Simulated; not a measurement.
# Electron scattering at the Σ3 (111) boundary in fcc Au with Ti (substitutional)

Wanted: what the Σ3 (111) boundary in fcc Au with Ti (substitutional) costs an interconnect.

Calculated with an electronic-structure code; plane-wave DFT, PBE, PAW files; relaxation of a bicrystal slab with its lowest layers held; PAW set soft_1, in the first sound run; inputs show where later runs differ.

## Step 1: Starting point

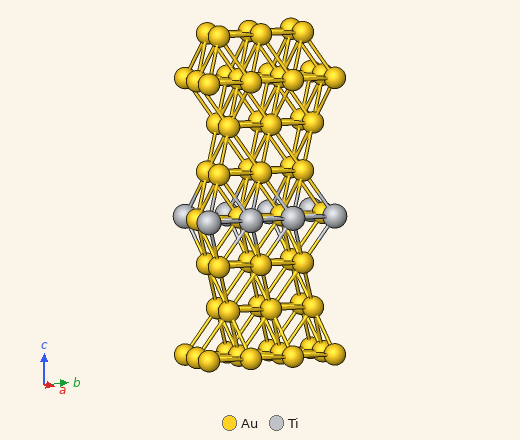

The cell as given, from the side, with the c axis up (gold yellow, titanium light grey). 1×3×1 cells are drawn. Some periodic images of atoms are drawn too.

The cell holds 16 atoms: 15 Au and 1 Ti. Its edges and angles: a = 5.768 Å, b = 2.884 Å, c = 27.482 Å, α = 90.0°, β = 90.0°, γ = 120.0°. It derives from Au. built on the (1 1 1) plane; 2 overlapping atoms removed and the grains opened by 0 Å. Vacuum lies along c.

## Step 2: Relaxing the bicrystal

The boundary is built by mirroring the lower grain in the boundary plane and removing any atoms that overlap; then the Ti is put in at the boundary. A thin bicrystal slab is relaxed first, with the lowest layers held and the upper grain free to shift and open.

input.yaml

```yaml
crystal:
  lattice:
    - [5.7675164608, 0.0, 0.0]
    - [-1.4418791152, 2.4974078859, 0.0]
    - [0.0, 0.0, 27.4820511471]
  atoms:
    - { symbol: Au, position: [0.5, 0.0, 0.1819369294] }
    - { symbol: Au, position: [0.0, 0.0, 0.1819369294] }
    - { symbol: Au, position: [0.6666666667, 0.6666666667, 0.2676138945] }
    - { symbol: Au, position: [0.1666666667, 0.6666666667, 0.2676138945] }
    - { symbol: Au, position: [0.8333333333, 0.3333333333, 0.3532908595] }
    - { symbol: Au, position: [0.3333333333, 0.3333333333, 0.3532908595] }
    - { symbol: Ti, position: [0.0, 0.0, 0.4389678245] }
    - { symbol: Au, position: [0.5, 0.0, 0.4389678245] }
    - { symbol: Au, position: [0.8333333333, 0.3333333333, 0.5246447896] }
    - { symbol: Au, position: [0.3333333333, 0.3333333333, 0.5246447896] }
    - { symbol: Au, position: [0.6666666667, 0.6666666667, 0.6103217546] }
    - { symbol: Au, position: [0.1666666667, 0.6666666667, 0.6103217546] }
    - { symbol: Au, position: [0.5, 0.0, 0.6959987197] }
    - { symbol: Au, position: [0.0, 0.0, 0.6959987197] }
    - { symbol: Au, position: [0.3333333333, 0.3333333333, 0.7816756847] }
    - { symbol: Au, position: [0.8333333333, 0.3333333333, 0.7816756847] }
kpoints:
  mp_grid: { grid: [9, 9, 1] }
hamiltonian:
  xc: pbe
  pseudopotentials: { kind: paw, paw: { folder: soft_1 } }
scf:
  occupations: { method: fermi_dirac, width: 0.1 }
relax:
  f_tol: 0.03
  max_steps: 80
  constraints: [{ sites: [0, 1, 2, 3] }]
```

Started as:

```
dft run input.yaml --threads 4 --pin off --max-ram 15360MiB --backend cpu --events-out ev --progress --plain --runs-dir out
```

Numbers of over 12 decimals in the logs are rounded to 6 here.

Output:

```text
Engine: dft, aarch64-unknown-linux-gnu
Pseudopotentials: kind: paw
Pseudopotential: Au, paw, valence charge 19, recommended cutoff 420 eV (normal), soft_1/Au.paw
Pseudopotential: Ti, paw, valence charge 12, recommended cutoff 420 eV (normal), soft_1/Ti.paw
Functional definition: PBE
  parameter kappa = 0.804
  parameter beta = 0.066725
  exchange = pbe_x(kappa = kappa, mu = beta*pi^2/3)
  correlation = pbe_c(beta = beta)
Crystal: 16 atoms, lattice volume = 395.847 Å³
Basis set: ecut = 420 eV, 7771 PW (Γ), exchange–correlation on 80×40×384 points (8 copies of the dense FFT grid, shifted against one another)
Bands: 179, of which v1, the nominal top of the filled ones, is band 149 counted from 1 (148 counted from 0)
Symmetry: 2 space group operations
Space group: Pm (ITA 6), of the structure as read, at distance tolerance 7.3e-5 Å
k-points: 25 of 81 (time reversal used)
Non-local potential: Au, projectors of the file, l = 0: 3, l = 1: 2, l = 2: 2, l = 3: 1
Non-local potential: Ti, projectors of the file, l = 0: 3, l = 1: 2, l = 2: 3, l = 3: 1
PAW form: soft (Blöchl's): semilocal exchange-correlation on the pseudo side does not see the compensation charge
PAW one-centre angular grid: Au, 590 points (default); XC on 64 Gauss nodes
PAW one-centre angular grid: Ti, 590 points (default); XC on 64 Gauss nodes
Initial density: superposition of atomic densities (neutral atoms: chi_scale 0, normalization atom)
Initial wavefunctions: pseudopotential atomic-orbital guess
Functional: x = pbe(κ = 0.804, μ = 0.219515), c = pbe(β = 0.066725)
SCF iter   1: F=—  HF=-199775.022235 eV  |F-HF|=—  |Δ(HF+E_count)|=         —  Δρ=9.38e-2  dr2=1.49e2  ethr=3.10e-3  ⟨swp⟩=6.0  Hψ=16347  notcnv=0  defer=150
preconditioner: auto → LDOS  [metal: Δε(μ)=0.016 eV  Ē_g=8.361 eV  σ=0.100 eV  W_gap=0.04  n_scr=116 (ndim 8)  ℏωp=24.3 eV  f_vac=0.292  D(μ)=11.00/eV (n_scr^D=62)  β→1.0]
SCF iter   2: F=—  HF=-199771.538164 eV  |F-HF|=—  |Δ(HF+E_count)|=    3.48e0  Δρ=7.12e-2  dr2=2.08e1  ethr=3.10e-3  ⟨swp⟩=3.0  Hψ=9715  notcnv=0  defer=384
SCF iter   3: F=—  HF=-199767.639737 eV  |F-HF|=—  |Δ(HF+E_count)|=    3.90e0  Δρ=2.43e-2  dr2=6.89e0  ethr=3.10e-3  ⟨swp⟩=2.0  Hψ=8864  notcnv=0  defer=387
SCF iter   4: F=—  HF=-199767.240615 eV  |F-HF|=—  |Δ(HF+E_count)|=   3.99e-1  Δρ=7.84e-3  dr2=4.89e-1  ethr=2.32e-3  ⟨swp⟩=2.1  Hψ=5261  notcnv=0  defer=384
SCF iter   5: F=—  HF=-199767.218944 eV  |F-HF|=—  |Δ(HF+E_count)|=   2.17e-2  Δρ=3.79e-3  dr2=1.35e-1  ethr=1.65e-4  ⟨swp⟩=2.2  Hψ=6793  notcnv=0  defer=372
SCF iter   6: F=—  HF=-199767.201680 eV  |F-HF|=—  |Δ(HF+E_count)|=   1.73e-2  Δρ=1.32e-3  dr2=1.76e-2  ethr=4.54e-5  ⟨swp⟩=2.0  Hψ=6339  notcnv=0  defer=372
SCF iter   7: F=—  HF=-199767.202387 eV  |F-HF|=—  |Δ(HF+E_count)|=   7.07e-4  Δρ=5.28e-4  dr2=2.48e-3  ethr=5.94e-6  ⟨swp⟩=2.0  Hψ=6481  notcnv=0  defer=372
SCF iter   8: F=—  HF=-199767.202555 eV  |F-HF|=—  |Δ(HF+E_count)|=   1.68e-4  Δρ=1.39e-4  dr2=1.41e-4  ethr=8.35e-7  ⟨swp⟩=2.0  Hψ=6543  notcnv=0  defer=372
SCF iter   9: F=—  HF=-199767.202548 eV  |F-HF|=—  |Δ(HF+E_count)|=   7.67e-6  Δρ=5.68e-5  dr2=3.26e-5  ethr=4.75e-8  ⟨swp⟩=2.8  Hψ=7384  notcnv=0  defer=372
SCF iter  10: F=-199767.202545 eV  HF=-199767.202548 eV  |F-HF|=2.28e-6  |Δ(HF+E_count)|=   2.56e-8  Δρ=2.06e-5  dr2=3.43e-6  ethr=7.58e-9  ⟨swp⟩=4.1  Hψ=13325  notcnv=0
SCF 1 converged in 10 iterations: F = -199767.202545 eV  dr2 = 3.43e-6
  greatest PAW one-centre occupation: 1.000 electrons in one spin orbital (limit 2), on the Au atom at site 7 (counted from 0), in its partial waves of l = 0
relax step   1: F+E_penalty+E_count = -199767.20254537 eV  Δ(F+E_penalty+E_count) = +0.000e0 eV  max|allowed force component| = 6.008e-1 eV/Å  Δτ_max = 0.0000 Å  (10 SCF iters, dr2 threshold 2.25e-5 eV, accepted)
Initial density: handed on by an earlier stage of this run
Initial wavefunctions: those handed on with the density
iter 1 solved again at ethr=1.02e-4 eV; its pass at ethr=3.10e-3 eV (dr2=3.03e-1 eV) is discarded
SCF iter   1: F=—  HF=-199767.372312 eV  |F-HF|=—  |Δ(HF+E_count)|=         —  Δρ=7.10e-3  dr2=2.95e-1  ethr=1.02e-4  ⟨swp⟩=2.0  Hψ=17519  notcnv=0  defer=345
preconditioner: auto → LDOS  [metal: Δε(μ)=0.027 eV  Ē_g=8.882 eV  σ=0.100 eV  W_gap=0.07  n_scr=116 (ndim 8)  ℏωp=24.3 eV  f_vac=0.283  D(μ)=6.46/eV (n_scr^D=36)  β→1.0]
SCF iter   2: F=—  HF=-199767.372592 eV  |F-HF|=—  |Δ(HF+E_count)|=   2.79e-4  Δρ=4.47e-3  dr2=2.48e-1  ethr=9.93e-5  ⟨swp⟩=2.4  Hψ=6923  notcnv=0  defer=345
SCF iter   3: F=—  HF=-199767.326987 eV  |F-HF|=—  |Δ(HF+E_count)|=   4.56e-2  Δρ=1.16e-3  dr2=1.08e-2  ethr=8.36e-5  ⟨swp⟩=2.0  Hψ=6902  notcnv=0  defer=345
SCF iter   4: F=—  HF=-199767.325691 eV  |F-HF|=—  |Δ(HF+E_count)|=   1.30e-3  Δρ=3.71e-4  dr2=1.42e-3  ethr=3.65e-6  ⟨swp⟩=2.8  Hψ=7483  notcnv=0  defer=362
SCF iter   5: F=—  HF=-199767.325439 eV  |F-HF|=—  |Δ(HF+E_count)|=   2.52e-4  Δρ=1.11e-4  dr2=1.13e-4  ethr=4.79e-7  ⟨swp⟩=2.5  Hψ=6587  notcnv=0  defer=362
SCF iter   6: F=-199767.325420 eV  HF=-199767.325431 eV  |F-HF|=1.13e-5  |Δ(HF+E_count)|=   7.51e-6  Δρ=4.55e-5  dr2=1.60e-5  ethr=7.60e-9  ⟨swp⟩=3.1  Hψ=17158  notcnv=0
SCF 2 converged in 6 iterations: F = -199767.325420 eV  dr2 = 1.60e-5
relax step   2: F+E_penalty+E_count = -199767.32542020 eV  Δ(F+E_penalty+E_count) = -1.229e-1 eV  max|allowed force component| = 3.788e-1 eV/Å  Δτ_max = 0.1946 Å  (6 SCF iters, dr2 threshold 2.26e-5 eV, accepted)
SCF iter   1: F=—  HF=-199767.544717 eV  |F-HF|=—  |Δ(HF+E_count)|=         —  Δρ=9.74e-3  dr2=4.51e-1  ethr=1.95e-3  ⟨swp⟩=5.6  Hψ=12477  notcnv=0  defer=337
preconditioner: auto → LDOS  [metal: Δε(μ)=0.028 eV  Ē_g=8.832 eV  σ=0.100 eV  W_gap=0.07  n_scr=116 (ndim 8)  ℏωp=24.3 eV  f_vac=0.277  D(μ)=6.44/eV (n_scr^D=36)  β→1.0]
SCF iter   2: F=—  HF=-199767.517004 eV  |F-HF|=—  |Δ(HF+E_count)|=   2.77e-2  Δρ=6.27e-3  dr2=4.20e-1  ethr=1.52e-4  ⟨swp⟩=2.3  Hψ=8750  notcnv=0  defer=366
SCF iter   3: F=—  HF=-199767.437176 eV  |F-HF|=—  |Δ(HF+E_count)|=   7.98e-2  Δρ=1.21e-3  dr2=1.37e-2  ethr=1.41e-4  ⟨swp⟩=2.0  Hψ=6869  notcnv=0  defer=366
SCF iter   4: F=—  HF=-199767.435569 eV  |F-HF|=—  |Δ(HF+E_count)|=   1.61e-3  Δρ=6.03e-4  dr2=4.06e-3  ethr=4.60e-6  ⟨swp⟩=3.0  Hψ=8342  notcnv=0  defer=366
SCF iter   5: F=—  HF=-199767.435219 eV  |F-HF|=—  |Δ(HF+E_count)|=   3.50e-4  Δρ=2.94e-4  dr2=8.69e-4  ethr=1.37e-6  ⟨swp⟩=2.0  Hψ=5913  notcnv=0  defer=364
SCF iter   6: F=—  HF=-199767.435095 eV  |F-HF|=—  |Δ(HF+E_count)|=   1.24e-4  Δρ=6.60e-5  dr2=5.64e-5  ethr=2.93e-7  ⟨swp⟩=2.3  Hψ=6394  notcnv=0  defer=364
SCF iter   7: F=-199767.435085 eV  HF=-199767.435086 eV  |F-HF|=1.33e-6  |Δ(HF+E_count)|=   8.48e-6  Δρ=1.78e-5  dr2=1.99e-6  ethr=3.02e-9  ⟨swp⟩=3.6  Hψ=16913  notcnv=0
SCF 3 converged in 7 iterations: F = -199767.435085 eV  dr2 = 1.99e-6
relax step   3: F+E_penalty+E_count = -199767.43508487 eV  Δ(F+E_penalty+E_count) = -1.097e-1 eV  max|allowed force component| = 9.262e-2 eV/Å  Δτ_max = 0.1922 Å  (7 SCF iters, dr2 threshold 8.97e-6 eV, accepted)
[...]
relax step   4: F+E_penalty+E_count = -199767.44631225 eV  Δ(F+E_penalty+E_count) = -1.123e-2 eV  max|allowed force component| = 2.455e-1 eV/Å  Δτ_max = 0.1261 Å  (9 SCF iters, accepted)
[...]
relax step   5: F+E_penalty+E_count = -199767.45707846 eV  Δ(F+E_penalty+E_count) = -1.077e-2 eV  max|allowed force component| = 1.730e-2 eV/Å  Δτ_max = 0.0591 Å  (6 SCF iters, dr2 threshold 3.77e-6 eV, accepted)
iter 1 solved again at ethr=9.74e-10 eV; its pass at ethr=3.10e-3 eV (dr2=2.89e-6 eV) is discarded
SCF iter   1: F=—  HF=-199767.457082 eV  |F-HF|=—  |Δ(HF+E_count)|=         —  Δρ=1.69e-5  dr2=2.89e-6  ethr=9.74e-10  ⟨swp⟩=1.2  Hψ=10585  notcnv=0  defer=360
preconditioner: auto → LDOS  [metal: Δε(μ)=0.020 eV  Ē_g=8.766 eV  σ=0.100 eV  W_gap=0.05  n_scr=116 (ndim 8)  ℏωp=24.3 eV  f_vac=0.270  D(μ)=6.69/eV (n_scr^D=36)  β→1.0]
SCF iter   2: F=—  HF=-199767.457081 eV  |F-HF|=—  |Δ(HF+E_count)|=   4.85e-7  Δρ=1.64e-5  dr2=3.10e-6  ethr=9.74e-10  ⟨swp⟩=2.1  Hψ=7326  notcnv=0  defer=360
SCF iter   3: F=—  HF=-199767.457081 eV  |F-HF|=—  |Δ(HF+E_count)|=   6.66e-7  Δρ=4.50e-6  dr2=2.46e-7  ethr=9.74e-10  ⟨swp⟩=2.0  Hψ=6473  notcnv=0  defer=360
SCF iter   4: F=-199767.457081 eV  HF=-199767.457081 eV  |F-HF|=2.16e-8  |Δ(HF+E_count)|=   4.37e-8  Δρ=1.47e-6  dr2=2.19e-8  ethr=3.37e-11  ⟨swp⟩=5.0  Hψ=15568  notcnv=0
SCF 6 converged in 4 iterations: F = -199767.457081 eV  dr2 = 2.19e-8
relax step   6: F+E_penalty+E_count = -199767.45708058 eV  Δ(F+E_penalty+E_count) = -2.122e-6 eV  max|allowed force component| = 1.768e-2 eV/Å  Δτ_max = 0.0000 Å  (4 SCF iters, accepted)
SCF converged after 4 iterations
Free energy (F): -199767.457081 eV
Harris-Foulkes:  -199767.457081 eV  (|F-HF|=2.16e-8)
Internal energy: -199767.235730 eV  (E = F + TS)
E sigma→0 (E₀):  -199767.346406 eV
Entropy (-TS):   -0.221350 eV (-13.834 meV/atom)
Fermi energy:    12.236464 eV
--- Per-component energies (eV) ---
  E_band       = -5631.448430
  E_kinetic    = 8942.065874
  E_local      = -239397.261084  (includes V_loc(G=0)·N_el)
  E_nonlocal   = 1527.852647
  E_hartree    = 116736.353411
  E_xc         = -3342.127502
  E_vxc        = -4062.438570  (∫ρ·V_xc dr)
  E_paw        = -147014.482208  (= ΣΔE_a)
  E_vpaw       = -6114.444068  (= ΣTr[D̂ρ^β])
  E_aug_tail   = 0.024890  (compensation charges beyond the density's cutoff)
  E_ewald      = 62780.338240
  E_smearing   = -0.221350  (= −TS)
  E_closure    = -0.000000  (closes the sum)
  Σ components = -199767.457081   (vs F -199767.457081, Δ=0.00e0)
--- Forces (eV/Å), atoms counted from 1 ---
  atom   1  Au     0.01503181     0.00867862    -0.55247407
  atom   2  Au    -0.01845356    -0.01065417    -0.47609011
  atom   3  Au     0.04782296     0.02761060     0.55375212
  atom   4  Au    -0.04738847    -0.02735974     0.45997843
  atom   5  Au     0.00668041     0.00385694     0.00002527
  atom   6  Au    -0.01164789    -0.00672491    -0.00177307
  atom   7  Ti     0.01767526     0.01020482     0.00516321
  atom   8  Au    -0.00686820    -0.00396535     0.00101332
  atom   9  Au     0.00533127     0.00307801     0.00228744
  atom  10  Au    -0.00956894    -0.00552463     0.00307571
  atom  11  Au    -0.00196999    -0.00113738     0.00142594
  atom  12  Au     0.00034134     0.00019708    -0.00372867
  atom  13  Au     0.00061380     0.00035438     0.00056579
  atom  14  Au     0.00118433     0.00068377    -0.00034297
  atom  15  Au     0.00069458     0.00040101     0.00106871
  atom  16  Au     0.00049139     0.00028370     0.00584222
  max |Σ_I F_I| component: 2.11e-4 eV/Å
--- Relaxed structure (6 steps of the walk, 6 accepted, 0 SCFs on fresh bases) ---
  F+E_penalty+E_count = -199767.45708058 eV   max|allowed force component| = 1.768e-2 eV/Å
  atoms:
    - { symbol: Au, position: [0.500000, 0, 0.1819369294] }
    - { symbol: Au, position: [0.0, 0.0, 0.1819369294] }
    - { symbol: Au, position: [0.666667, 0.666667, 0.2676138945] }
    - { symbol: Au, position: [0.1666666667, 0.6666666667, 0.2676138945] }
    - { symbol: Au, position: [0.836282, 0.336282, 0.359771] }
    - { symbol: Au, position: [0.329068, 0.329068, 0.356170] }
    - { symbol: Ti, position: [-0.00301817, -0.00301817, 0.444150] }
    - { symbol: Au, position: [0.490495, -0.00950534, 0.444051] }
    - { symbol: Au, position: [0.836051, 0.336051, 0.528732] }
    - { symbol: Au, position: [0.328898, 0.328898, 0.532354] }
    - { symbol: Au, position: [0.668926, 0.668926, 0.620648] }
    - { symbol: Au, position: [0.167647, 0.667647, 0.621542] }
    - { symbol: Au, position: [0.504752, 0.0047516, 0.710823] }
    - { symbol: Au, position: [0.00458757, 0.00458757, 0.710704] }
    - { symbol: Au, position: [0.338567, 0.338567, 0.801778] }
    - { symbol: Au, position: [0.837957, 0.337957, 0.801378] }
```

Wall time 4.8 min (4 threads of Arm Neoverse V1, shared host); peak memory 2.3 GiB; 19 min of CPU time.

Relaxation path:

```tsv
step	energy less that of the first step (eV)	largest force component (eV/Å)
1	0.0000	0.6008
2	-0.1229	0.3788
3	-0.2325	0.0926
4	-0.2438	0.2455
5	-0.2545	0.0173
6	-0.2545	0.0177
```

The run keeps the 2 symmetry operations that it works with, so distortions that break them were not tested.

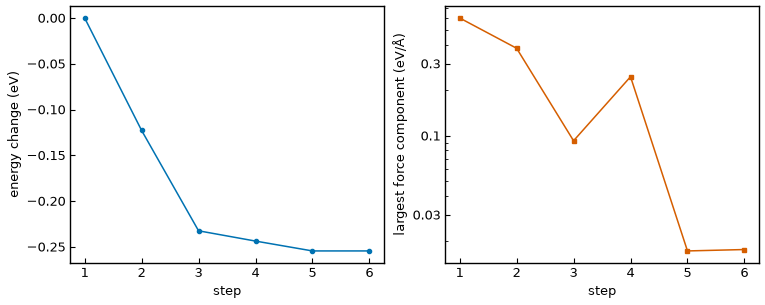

Energy and largest force along the relaxation.

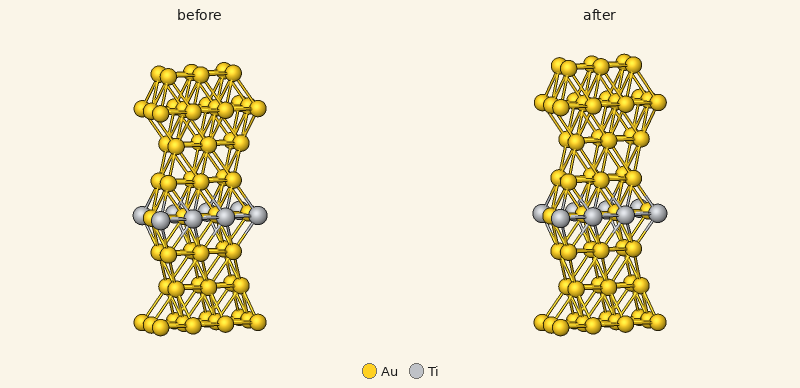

Before and after, at one scale.

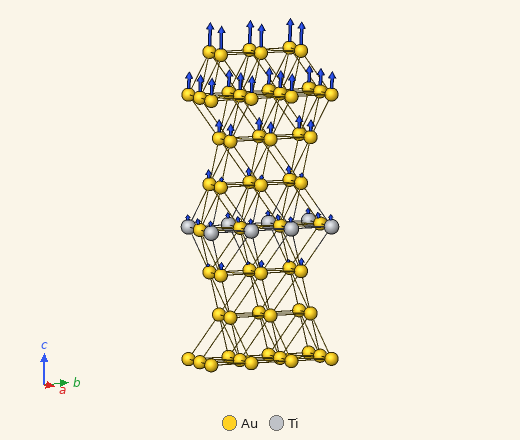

Displacements in the relaxation, exaggerated; the longest in the cell stands for 0.55 Å. 1×3×1 cells are drawn. Some periodic images of atoms are drawn too.

The atoms that moved most (Å):

```tsv
atom	dx	dy	dz	length
Au15	0.023	0.013	0.552	0.553
Au16	0.020	0.012	0.541	0.542
Au13	0.021	0.012	0.407	0.408
Au14	0.020	0.011	0.404	0.405
Au12	0.004	0.002	0.308	0.308
Au11	0.010	0.006	0.284	0.284
Au10	-0.019	-0.011	0.212	0.213
Au5	0.013	0.007	0.178	0.179
```

The relaxed structure:

```cif
data_structure
_symmetry_space_group_name_H-M 'P 1'
_symmetry_Int_Tables_number 1
_cell_length_a 5.7675
_cell_length_b 2.8838
_cell_length_c 27.4821
_cell_angle_alpha 90.000
_cell_angle_beta 90.000
_cell_angle_gamma 120.000
_cell_volume 395.85
loop_
_atom_site_label
_atom_site_type_symbol
_atom_site_fract_x
_atom_site_fract_y
_atom_site_fract_z
_atom_site_occupancy
Au1 Au 0.50000 0.00000 0.18194 1
Au2 Au 0.00000 0.00000 0.18194 1
Au3 Au 0.66667 0.66667 0.26761 1
Au4 Au 0.16667 0.66667 0.26761 1
Au5 Au 0.83628 0.33628 0.35977 1
Au6 Au 0.32907 0.32907 0.35617 1
Ti7 Ti 0.99698 0.99698 0.44415 1
Au8 Au 0.49049 0.99049 0.44405 1
Au9 Au 0.83605 0.33605 0.52873 1
Au10 Au 0.32890 0.32890 0.53235 1
Au11 Au 0.66893 0.66893 0.62065 1
Au12 Au 0.16765 0.66765 0.62154 1
Au13 Au 0.50475 0.00475 0.71082 1
Au14 Au 0.00459 0.00459 0.71070 1
Au15 Au 0.33857 0.33857 0.80178 1
Au16 Au 0.83796 0.33796 0.80138 1
```

Numbers from this step:

```
free energy             : -199767.4571 eV
energy at zero smearing : -199767.3464 eV
Fermi energy            : 12.24 eV
```

The largest force component on a free atom ends at 0.018 eV/Å, under the tolerance of 0.03, after 6 steps.

(Part 1 of 2 ends here.)

[Logs are printed without paths, hosts, clocks, repeated set-up lines and the standing remarks that a program may print on its own settings, such as how far it seeks lower states.]

[Hosts, paths, dates, database ids (printed as entryN), source tags and the programs' standing remarks are cut or masked in the printed files.]
